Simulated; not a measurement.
**Molecular dynamics of AlSiH₅OF₂ (part 1 of 5)**

The run: molecular dynamics of AlSiH₅OF₂. Method and program: RKS PBE0/6-31G*.

It belongs to a series of runs on one base structure; here: dynamics from the highest image of the converged band.

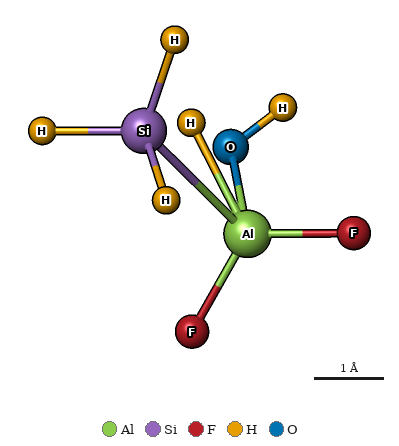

Fig. 1: The structure as given in the input (ball-and-stick view, seen at a tilt). Sticks mark near contacts.

### Input
```yaml
crystal:
  periodic: [false, false, false]
  atoms:
    - { symbol: Al, position_ang: [-1.018829, 0.28128, -0.694337] }
    - { symbol: Si, position_ang: [1.32568, -0.601721, 0.116136] }
    - { symbol: F, position_ang: [-1.748731, -0.960348, -1.49353] }
    - { symbol: F, position_ang: [-0.804879, 1.747074, -1.426121] }
    - { symbol: H, position_ang: [-0.241733, 0.055913, 0.934315] }
    - { symbol: O, position_ang: [-1.457562, 0.456149, 1.064991] }
    - { symbol: H, position_ang: [2.324414, 0.275699, 0.787834] }
    - { symbol: H, position_ang: [1.675415, -0.620031, -1.339839] }
    - { symbol: H, position_ang: [1.443707, -1.99259, 0.628807] }
    - { symbol: H, position_ang: [-1.497584, 1.358574, 1.421742] }
basis:
  gaussian: { orbitals: "6-31G*" }
hamiltonian:
  xc: pbe0
md:
  timestep: 0.5
  n_steps: 200
  ensemble: nve
  temperature: 300.0
  initial_velocities: maxwell_boltzmann
  seed: 6287
```

Launched with:
```bash
dft run input.yaml --threads 2 --pin off --max-ram 3072MiB --backend cpu --events-out ev --progress --plain --runs-dir out
```

### Log
```
Engine: dft, aarch64-unknown-linux-gnu
Functional definition: PBE0
  parameter a = 0.25
  parameter kappa = 0.804
  parameter beta = 0.06672455060314922
  exchange = (1 - a)*pbe_x(kappa = kappa, mu = beta*pi^2/3) + a*exact_x
  correlation = pbe_c(beta = beta)
917 factors; integrals over basis functions are off by at most 6.9e-4 eV
mean field evaluation 1: about -22019.5524 eV, gradient 6.1e1 eV
mean field evaluation 2: about -22010.4043 eV, gradient 9.6e1 eV
mean field evaluation 4: about -22025.3755 eV, gradient 3.8e0 eV
mean field evaluation 8: about -22025.4198 eV, gradient 3.7e-2 eV
mean field -22025.41980910 eV, -809.4192486188 hartree, gradient 2.0e-5 eV, S^2 0.000000; 0 other end points of the search recorded, 0 dependent functions left out
the calculation of the forces begins
reference -22025.41984876 eV, -809.4192500761 hartree; 29, 29 occupied and 64, 64 virtual orbitals, 917 factors
md step     0: t =     0.00 fs  T =   300.0 K  F+E_penalty+E_count = -22025.41980910 eV  E_kin = 0.310224 eV  conserved = -22025.10958511 eV  (25 SCF iters)
these checks for a lower state are left out or cut short: starts, cluster_reference, orbital_swaps, neighbouring_geometries, increment
917 factors; integrals over basis functions are off by at most 6.8e-4 eV
mean field evaluation 16: about -22025.3960 eV, gradient 8.9e-1 eV
mean field -22025.41817552 eV, -809.4191885857 hartree, gradient 7.1e-5 eV, S^2 0.000000; 0 other end points of the search recorded, 0 dependent functions left out
the calculation of the forces begins
reference -22025.41821520 eV, -809.4191900441 hartree; 29, 29 occupied and 64, 64 virtual orbitals, 917 factors
md step     1: t =     0.50 fs  T =   298.5 K  F+E_penalty+E_count = -22025.41817552 eV  E_kin = 0.308645 eV  conserved = -22025.10953042 eV  (26 SCF iters)
[... from here on the SCF iterations and repeated set-up lines of each step are left out, up to the last step ...]
md step     2: t =     1.00 fs  T =   293.7 K  F+E_penalty+E_count = -22025.41320662 eV  E_kin = 0.303748 eV  conserved = -22025.10945905 eV  (26 SCF iters)
md step     3: t =     1.50 fs  T =   286.7 K  F+E_penalty+E_count = -22025.40591286 eV  E_kin = 0.296516 eV  conserved = -22025.10939722 eV  (27 SCF iters)
md step     4: t =     2.00 fs  T =   278.4 K  F+E_penalty+E_count = -22025.39721883 eV  E_kin = 0.287858 eV  conserved = -22025.10936051 eV  (26 SCF iters)
md step     5: t =     2.50 fs  T =   269.2 K  F+E_penalty+E_count = -22025.38772682 eV  E_kin = 0.278380 eV  conserved = -22025.10934685 eV  (26 SCF iters)
md step     6: t =     3.00 fs  T =   259.5 K  F+E_penalty+E_count = -22025.37773373 eV  E_kin = 0.268391 eV  conserved = -22025.10934233 eV  (27 SCF iters)
md step     7: t =     3.50 fs  T =   249.6 K  F+E_penalty+E_count = -22025.36742645 eV  E_kin = 0.258094 eV  conserved = -22025.10933221 eV  (27 SCF iters)
md step     8: t =     4.00 fs  T =   239.6 K  F+E_penalty+E_count = -22025.35708410 eV  E_kin = 0.247773 eV  conserved = -22025.10931120 eV  (27 SCF iters)
md step     9: t =     4.50 fs  T =   230.0 K  F+E_penalty+E_count = -22025.34714499 eV  E_kin = 0.237861 eV  conserved = -22025.10928432 eV  (27 SCF iters)
md step    10: t =     5.00 fs  T =   221.3 K  F+E_penalty+E_count = -22025.33811765 eV  E_kin = 0.228856 eV  conserved = -22025.10926182 eV  (27 SCF iters)
md step    11: t =     5.50 fs  T =   213.9 K  F+E_penalty+E_count = -22025.33041026 eV  E_kin = 0.221157 eV  conserved = -22025.10925358 eV  (28 SCF iters)
md step    12: t =     6.00 fs  T =   207.8 K  F+E_penalty+E_count = -22025.32417681 eV  E_kin = 0.214914 eV  conserved = -22025.10926276 eV  (27 SCF iters)
md step    13: t =     6.50 fs  T =   203.1 K  F+E_penalty+E_count = -22025.31926142 eV  E_kin = 0.209976 eV  conserved = -22025.10928511 eV  (27 SCF iters)
md step    14: t =     7.00 fs  T =   199.2 K  F+E_penalty+E_count = -22025.31526972 eV  E_kin = 0.205961 eV  conserved = -22025.10930883 eV  (26 SCF iters)
md step    15: t =     7.50 fs  T =   195.8 K  F+E_penalty+E_count = -22025.31176366 eV  E_kin = 0.202446 eV  conserved = -22025.10931730 eV  (26 SCF iters)
md step    16: t =     8.00 fs  T =   192.7 K  F+E_penalty+E_count = -22025.30853410 eV  E_kin = 0.199240 eV  conserved = -22025.10929423 eV  (27 SCF iters)
md step    17: t =     8.50 fs  T =   190.2 K  F+E_penalty+E_count = -22025.30586509 eV  E_kin = 0.196633 eV  conserved = -22025.10923175 eV  (26 SCF iters)
md step    18: t =     9.00 fs  T =   189.1 K  F+E_penalty+E_count = -22025.30466686 eV  E_kin = 0.195530 eV  conserved = -22025.10913710 eV  (27 SCF iters)
md step    19: t =     9.50 fs  T =   190.8 K  F+E_penalty+E_count = -22025.30636917 eV  E_kin = 0.197334 eV  conserved = -22025.10903546 eV  (27 SCF iters)
md step    20: t =    10.00 fs  T =   196.9 K  F+E_penalty+E_count = -22025.31254589 eV  E_kin = 0.203585 eV  conserved = -22025.10896047 eV  (26 SCF iters)
md step    21: t =    10.50 fs  T =   208.4 K  F+E_penalty+E_count = -22025.32439760 eV  E_kin = 0.215455 eV  conserved = -22025.10894219 eV  (26 SCF iters)
md step    22: t =    11.00 fs  T =   225.6 K  F+E_penalty+E_count = -22025.34230991 eV  E_kin = 0.233318 eV  conserved = -22025.10899213 eV  (26 SCF iters)
md step    23: t =    11.50 fs  T =   248.1 K  F+E_penalty+E_count = -22025.36569174 eV  E_kin = 0.256591 eV  conserved = -22025.10910052 eV  (25 SCF iters)
md step    24: t =    12.00 fs  T =   274.5 K  F+E_penalty+E_count = -22025.39313170 eV  E_kin = 0.283887 eV  conserved = -22025.10924434 eV  (25 SCF iters)
md step    25: t =    12.50 fs  T =   303.0 K  F+E_penalty+E_count = -22025.42275845 eV  E_kin = 0.313362 eV  conserved = -22025.10939618 eV  (25 SCF iters)
md step    26: t =    13.00 fs  T =   331.8 K  F+E_penalty+E_count = -22025.45267114 eV  E_kin = 0.343146 eV  conserved = -22025.10952539 eV  (25 SCF iters)
md step    27: t =    13.50 fs  T =   359.5 K  F+E_penalty+E_count = -22025.48139750 eV  E_kin = 0.371800 eV  conserved = -22025.10959702 eV  (25 SCF iters)
md step    28: t =    14.00 fs  T =   385.6 K  F+E_penalty+E_count = -22025.50836796 eV  E_kin = 0.398785 eV  conserved = -22025.10958336 eV  (25 SCF iters)
md step    29: t =    14.50 fs  T =   410.7 K  F+E_penalty+E_count = -22025.53423059 eV  E_kin = 0.424737 eV  conserved = -22025.10949388 eV  (25 SCF iters)
md step    30: t =    15.00 fs  T =   436.3 K  F+E_penalty+E_count = -22025.56059971 eV  E_kin = 0.451199 eV  conserved = -22025.10940114 eV  (25 SCF iters)
md step    31: t =    15.50 fs  T =   463.7 K  F+E_penalty+E_count = -22025.58894254 eV  E_kin = 0.479528 eV  conserved = -22025.10941465 eV  (25 SCF iters)
md step    32: t =    16.00 fs  T =   492.7 K  F+E_penalty+E_count = -22025.61903994 eV  E_kin = 0.509446 eV  conserved = -22025.10959345 eV  (26 SCF iters)
md step    33: t =    16.50 fs  T =   520.6 K  F+E_penalty+E_count = -22025.64825254 eV  E_kin = 0.538380 eV  conserved = -22025.10987229 eV  (25 SCF iters)
md step    34: t =    17.00 fs  T =   543.9 K  F+E_penalty+E_count = -22025.67255882 eV  E_kin = 0.562465 eV  conserved = -22025.11009393 eV  (25 SCF iters)
md step    35: t =    17.50 fs  T =   559.7 K  F+E_penalty+E_count = -22025.68887119 eV  E_kin = 0.578746 eV  conserved = -22025.11012493 eV  (25 SCF iters)
md step    36: t =    18.00 fs  T =   567.7 K  F+E_penalty+E_count = -22025.69698881 eV  E_kin = 0.587044 eV  conserved = -22025.10994469 eV  (25 SCF iters)
md step    37: t =    18.50 fs  T =   570.8 K  F+E_penalty+E_count = -22025.69991543 eV  E_kin = 0.590277 eV  conserved = -22025.10963843 eV  (25 SCF iters)
md step    38: t =    19.00 fs  T =   573.7 K  F+E_penalty+E_count = -22025.70258879 eV  E_kin = 0.593258 eV  conserved = -22025.10933105 eV  (25 SCF iters)
md step    39: t =    19.50 fs  T =   581.0 K  F+E_penalty+E_count = -22025.70997450 eV  E_kin = 0.600851 eV  conserved = -22025.10912371 eV  (26 SCF iters)
md step    40: t =    20.00 fs  T =   596.1 K  F+E_penalty+E_count = -22025.72548007 eV  E_kin = 0.616413 eV  conserved = -22025.10906711 eV  (27 SCF iters)
md step    41: t =    20.50 fs  T =   619.8 K  F+E_penalty+E_count = -22025.75012276 eV  E_kin = 0.640954 eV  conserved = -22025.10916871 eV  (25 SCF iters)
md step    42: t =    21.00 fs  T =   650.8 K  F+E_penalty+E_count = -22025.78239462 eV  E_kin = 0.672988 eV  conserved = -22025.10940698 eV  (25 SCF iters)
md step    43: t =    21.50 fs  T =   685.5 K  F+E_penalty+E_count = -22025.81862384 eV  E_kin = 0.708888 eV  conserved = -22025.10973630 eV  (25 SCF iters)
md step    44: t =    22.00 fs  T =   719.2 K  F+E_penalty+E_count = -22025.85377005 eV  E_kin = 0.743695 eV  conserved = -22025.11007484 eV  (25 SCF iters)
md step    45: t =    22.50 fs  T =   747.0 K  F+E_penalty+E_count = -22025.88279158 eV  E_kin = 0.772494 eV  conserved = -22025.11029739 eV  (25 SCF iters)
md step    46: t =    23.00 fs  T =   766.2 K  F+E_penalty+E_count = -22025.90261754 eV  E_kin = 0.792349 eV  conserved = -22025.11026891 eV  (25 SCF iters)
md step    47: t =    23.50 fs  T =   777.7 K  F+E_penalty+E_count = -22025.91412919 eV  E_kin = 0.804187 eV  conserved = -22025.10994209 eV  (25 SCF iters)
md step    48: t =    24.00 fs  T =   786.4 K  F+E_penalty+E_count = -22025.92266563 eV  E_kin = 0.813198 eV  conserved = -22025.10946714 eV  (24 SCF iters)
md step    49: t =    24.50 fs  T =   799.2 K  F+E_penalty+E_count = -22025.93555970 eV  E_kin = 0.826393 eV  conserved = -22025.10916641 eV  (25 SCF iters)
md step    50: t =    25.00 fs  T =   820.0 K  F+E_penalty+E_count = -22025.95728888 eV  E_kin = 0.847995 eV  conserved = -22025.10929434 eV  (25 SCF iters)
md step    51: t =    25.50 fs  T =   847.1 K  F+E_penalty+E_count = -22025.98577251 eV  E_kin = 0.875983 eV  conserved = -22025.10978946 eV  (25 SCF iters)
md step    52: t =    26.00 fs  T =   873.2 K  F+E_penalty+E_count = -22026.01329809 eV  E_kin = 0.902980 eV  conserved = -22025.11031762 eV  (25 SCF iters)
md step    53: t =    26.50 fs  T =   890.6 K  F+E_penalty+E_count = -22026.03146274 eV  E_kin = 0.920903 eV  conserved = -22025.11055993 eV  (25 SCF iters)
md step    54: t =    27.00 fs  T =   895.1 K  F+E_penalty+E_count = -22026.03603807 eV  E_kin = 0.925613 eV  conserved = -22025.11042478 eV  (25 SCF iters)
md step    55: t =    27.50 fs  T =   888.3 K  F+E_penalty+E_count = -22026.02858173 eV  E_kin = 0.918551 eV  conserved = -22025.11003062 eV  (25 SCF iters)
md step    56: t =    28.00 fs  T =   875.4 K  F+E_penalty+E_count = -22026.01481957 eV  E_kin = 0.905244 eV  conserved = -22025.10957533 eV  (25 SCF iters)
md step    57: t =    28.50 fs  T =   863.0 K  F+E_penalty+E_count = -22026.00166015 eV  E_kin = 0.892435 eV  conserved = -22025.10922497 eV  (25 SCF iters)
md step    58: t =    29.00 fs  T =   856.3 K  F+E_penalty+E_count = -22025.99456444 eV  E_kin = 0.885497 eV  conserved = -22025.10906746 eV  (25 SCF iters)
md step    59: t =    29.50 fs  T =   857.7 K  F+E_penalty+E_count = -22025.99607018 eV  E_kin = 0.886955 eV  conserved = -22025.10911474 eV  (25 SCF iters)
md step    60: t =    30.00 fs  T =   866.7 K  F+E_penalty+E_count = -22026.00551825 eV  E_kin = 0.896197 eV  conserved = -22025.10932131 eV  (24 SCF iters)
md step    61: t =    30.50 fs  T =   880.1 K  F+E_penalty+E_count = -22026.01973332 eV  E_kin = 0.910133 eV  conserved = -22025.10960025 eV  (25 SCF iters)
md step    62: t =    31.00 fs  T =   894.1 K  F+E_penalty+E_count = -22026.03444388 eV  E_kin = 0.924622 eV  conserved = -22025.10982194 eV  (26 SCF iters)
md step    63: t =    31.50 fs  T =   905.6 K  F+E_penalty+E_count = -22026.04631823 eV  E_kin = 0.936473 eV  conserved = -22025.10984537 eV  (25 SCF iters)
md step    64: t =    32.00 fs  T =   914.3 K  F+E_penalty+E_count = -22026.05509304 eV  E_kin = 0.945495 eV  conserved = -22025.10959852 eV  (25 SCF iters)
md step    65: t =    32.50 fs  T =   923.8 K  F+E_penalty+E_count = -22026.06450239 eV  E_kin = 0.955307 eV  conserved = -22025.10919565 eV  (25 SCF iters)
md step    66: t =    33.00 fs  T =   939.5 K  F+E_penalty+E_count = -22026.08041519 eV  E_kin = 0.971471 eV  conserved = -22025.10894444 eV  (25 SCF iters)
md step    67: t =    33.50 fs  T =   964.3 K  F+E_penalty+E_count = -22026.10631479 eV  E_kin = 0.997192 eV  conserved = -22025.10912319 eV  (25 SCF iters)
md step    68: t =    34.00 fs  T =   995.7 K  F+E_penalty+E_count = -22026.13938345 eV  E_kin = 1.029684 eV  conserved = -22025.10969947 eV  (25 SCF iters)
md step    69: t =    34.50 fs  T =  1025.8 K  F+E_penalty+E_count = -22026.17107616 eV  E_kin = 1.060746 eV  conserved = -22025.11033011 eV  (25 SCF iters)
md step    70: t =    35.00 fs  T =  1045.8 K  F+E_penalty+E_count = -22026.19210636 eV  E_kin = 1.081440 eV  conserved = -22025.11066682 eV  (25 SCF iters)
md step    71: t =    35.50 fs  T =  1051.1 K  F+E_penalty+E_count = -22026.19757569 eV  E_kin = 1.086966 eV  conserved = -22025.11060984 eV  (25 SCF iters)
md step    72: t =    36.00 fs  T =  1042.7 K  F+E_penalty+E_count = -22026.18854480 eV  E_kin = 1.078246 eV  conserved = -22025.11029863 eV  (25 SCF iters)
md step    73: t =    36.50 fs  T =  1025.1 K  F+E_penalty+E_count = -22026.17002747 eV  E_kin = 1.060082 eV  conserved = -22025.10994531 eV  (24 SCF iters)
md step    74: t =    37.00 fs  T =  1003.9 K  F+E_penalty+E_count = -22026.14778077 eV  E_kin = 1.038086 eV  conserved = -22025.10969515 eV  (24 SCF iters)
md step    75: t =    37.50 fs  T =   982.9 K  F+E_penalty+E_count = -22026.12598812 eV  E_kin = 1.016395 eV  conserved = -22025.10959347 eV  (25 SCF iters)
md step    76: t =    38.00 fs  T =   964.0 K  F+E_penalty+E_count = -22026.10643612 eV  E_kin = 0.996812 eV  conserved = -22025.10962365 eV  (25 SCF iters)
md step    77: t =    38.50 fs  T =   946.7 K  F+E_penalty+E_count = -22026.08869752 eV  E_kin = 0.978945 eV  conserved = -22025.10975295 eV  (25 SCF iters)
md step    78: t =    39.00 fs  T =   929.1 K  F+E_penalty+E_count = -22026.07068041 eV  E_kin = 0.960740 eV  conserved = -22025.10994047 eV  (25 SCF iters)
md step    79: t =    39.50 fs  T =   908.3 K  F+E_penalty+E_count = -22026.04938048 eV  E_kin = 0.939264 eV  conserved = -22025.11011692 eV  (25 SCF iters)
md step    80: t =    40.00 fs  T =   881.9 K  F+E_penalty+E_count = -22026.02208707 eV  E_kin = 0.911918 eV  conserved = -22025.11016923 eV  (25 SCF iters)
md step    81: t =    40.50 fs  T =   849.3 K  F+E_penalty+E_count = -22025.98818089 eV  E_kin = 0.878202 eV  conserved = -22025.10997897 eV  (25 SCF iters)
md step    82: t =    41.00 fs  T =   813.6 K  F+E_penalty+E_count = -22025.95086305 eV  E_kin = 0.841334 eV  conserved = -22025.10952899 eV  (25 SCF iters)
md step    83: t =    41.50 fs  T =   781.6 K  F+E_penalty+E_count = -22025.91719827 eV  E_kin = 0.808187 eV  conserved = -22025.10901173 eV  (26 SCF iters)
md step    84: t =    42.00 fs  T =   760.4 K  F+E_penalty+E_count = -22025.89505564 eV  E_kin = 0.786289 eV  conserved = -22025.10876623 eV  (25 SCF iters)
md step    85: t =    42.50 fs  T =   753.3 K  F+E_penalty+E_count = -22025.88802627 eV  E_kin = 0.779016 eV  conserved = -22025.10901019 eV  (25 SCF iters)
md step    86: t =    43.00 fs  T =   756.9 K  F+E_penalty+E_count = -22025.89226308 eV  E_kin = 0.782650 eV  conserved = -22025.10961280 eV  (25 SCF iters)
md step    87: t =    43.50 fs  T =   762.2 K  F+E_penalty+E_count = -22025.89841515 eV  E_kin = 0.788216 eV  conserved = -22025.11019907 eV  (25 SCF iters)
md step    88: t =    44.00 fs  T =   760.8 K  F+E_penalty+E_count = -22025.89717263 eV  E_kin = 0.786703 eV  conserved = -22025.11046924 eV  (25 SCF iters)
md step    89: t =    44.50 fs  T =   748.0 K  F+E_penalty+E_count = -22025.88387044 eV  E_kin = 0.773489 eV  conserved = -22025.11038147 eV  (25 SCF iters)
md step    90: t =    45.00 fs  T =   724.6 K  F+E_penalty+E_count = -22025.85936002 eV  E_kin = 0.749273 eV  conserved = -22025.11008735 eV  (25 SCF iters)
md step    91: t =    45.50 fs  T =   694.5 K  F+E_penalty+E_count = -22025.82789576 eV  E_kin = 0.718126 eV  conserved = -22025.10976974 eV  (26 SCF iters)
md step    92: t =    46.00 fs  T =   662.2 K  F+E_penalty+E_count = -22025.79434940 eV  E_kin = 0.684806 eV  conserved = -22025.10954328 eV  (26 SCF iters)
md step    93: t =    46.50 fs  T =   631.4 K  F+E_penalty+E_count = -22025.76233077 eV  E_kin = 0.652884 eV  conserved = -22025.10944628 eV  (26 SCF iters)
md step    94: t =    47.00 fs  T =   603.4 K  F+E_penalty+E_count = -22025.73346102 eV  E_kin = 0.623985 eV  conserved = -22025.10947557 eV  (26 SCF iters)
md step    95: t =    47.50 fs  T =   578.1 K  F+E_penalty+E_count = -22025.70736433 eV  E_kin = 0.597757 eV  conserved = -22025.10960726 eV  (25 SCF iters)
md step    96: t =    48.00 fs  T =   553.4 K  F+E_penalty+E_count = -22025.68209079 eV  E_kin = 0.572307 eV  conserved = -22025.10978386 eV  (25 SCF iters)
md step    97: t =    48.50 fs  T =   527.3 K  F+E_penalty+E_count = -22025.65511608 eV  E_kin = 0.545222 eV  conserved = -22025.10989432 eV  (25 SCF iters)
md step    98: t =    49.00 fs  T =   498.3 K  F+E_penalty+E_count = -22025.62511242 eV  E_kin = 0.515311 eV  conserved = -22025.10980139 eV  (25 SCF iters)
md step    99: t =    49.50 fs  T =   468.6 K  F+E_penalty+E_count = -22025.59396757 eV  E_kin = 0.484518 eV  conserved = -22025.10944922 eV  (25 SCF iters)
md step   100: t =    50.00 fs  T =   443.3 K  F+E_penalty+E_count = -22025.56739598 eV  E_kin = 0.458402 eV  conserved = -22025.10899435 eV  (25 SCF iters)
md step   101: t =    50.50 fs  T =   429.0 K  F+E_penalty+E_count = -22025.55238555 eV  E_kin = 0.443614 eV  conserved = -22025.10877145 eV  (26 SCF iters)
md step   102: t =    51.00 fs  T =   428.6 K  F+E_penalty+E_count = -22025.55223344 eV  E_kin = 0.443229 eV  conserved = -22025.10900440 eV  (26 SCF iters)
md step   103: t =    51.50 fs  T =   438.9 K  F+E_penalty+E_count = -22025.56338370 eV  E_kin = 0.453843 eV  conserved = -22025.10954020 eV  (26 SCF iters)
md step   104: t =    52.00 fs  T =   452.3 K  F+E_penalty+E_count = -22025.57771926 eV  E_kin = 0.467746 eV  conserved = -22025.10997342 eV  (26 SCF iters)
md step   105: t =    52.50 fs  T =   462.7 K  F+E_penalty+E_count = -22025.58849250 eV  E_kin = 0.478454 eV  conserved = -22025.11003807 eV  (26 SCF iters)
md step   106: t =    53.00 fs  T =   468.6 K  F+E_penalty+E_count = -22025.59434480 eV  E_kin = 0.484538 eV  conserved = -22025.10980640 eV  (26 SCF iters)
md step   107: t =    53.50 fs  T =   472.8 K  F+E_penalty+E_count = -22025.59844918 eV  E_kin = 0.488911 eV  conserved = -22025.10953771 eV  (26 SCF iters)
md step   108: t =    54.00 fs  T =   479.0 K  F+E_penalty+E_count = -22025.60477498 eV  E_kin = 0.495354 eV  conserved = -22025.10942090 eV  (25 SCF iters)
md step   109: t =    54.50 fs  T =   489.0 K  F+E_penalty+E_count = -22025.61518727 eV  E_kin = 0.505715 eV  conserved = -22025.10947205 eV  (25 SCF iters)
md step   110: t =    55.00 fs  T =   502.3 K  F+E_penalty+E_count = -22025.62902041 eV  E_kin = 0.519411 eV  conserved = -22025.10960930 eV  (26 SCF iters)
md step   111: t =    55.50 fs  T =   516.8 K  F+E_penalty+E_count = -22025.64417333 eV  E_kin = 0.534408 eV  conserved = -22025.10976497 eV  (26 SCF iters)
md step   112: t =    56.00 fs  T =   530.2 K  F+E_penalty+E_count = -22025.65814099 eV  E_kin = 0.548222 eV  conserved = -22025.10991864 eV  (26 SCF iters)
```

The PBE0/6-31G* dynamics run behind this (10 atoms in its input) took 7.1 min on 2 threads of Arm Neoverse V2, with a peak memory of 0.19 GiB. The host was shared with other jobs. The program was a development build.
